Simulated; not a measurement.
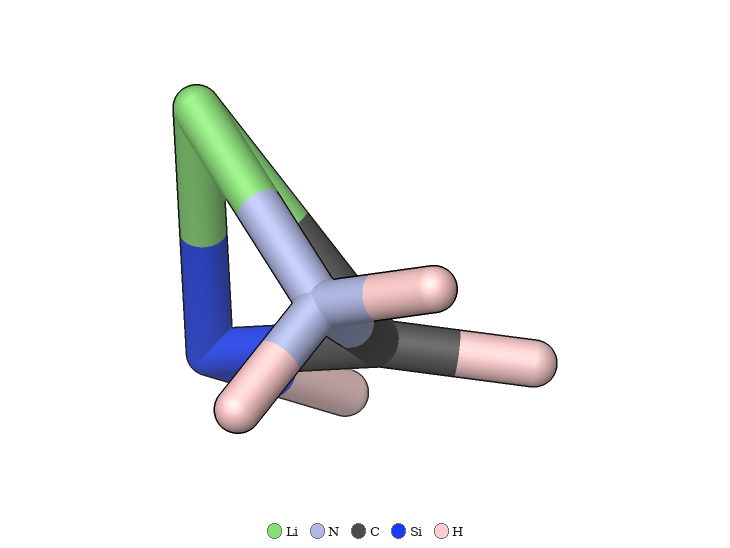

The geometry was computed by an optimisation with PBE0-D4/def2-TZVP. No frequency run is at hand to confirm it as a minimum. Properties computed with RKS PBE0-D4/def2-TZVPP.

Give the dispersion correction at this level.

Answer. −12.6 kJ/mol.

What is the HOMO energy (Kohn–Sham orbital)?

Answer. −5.26 eV.

What is the HOMO–LUMO gap?

Answer. 4.32 eV.

The PBE0-D4/def2-TZVPP run behind this (8 atoms in its input) took 2.1 s of wall time on 2 threads of Intel Xeon 6975P-C. The host was shared, so the time is rough. The program was a development build.
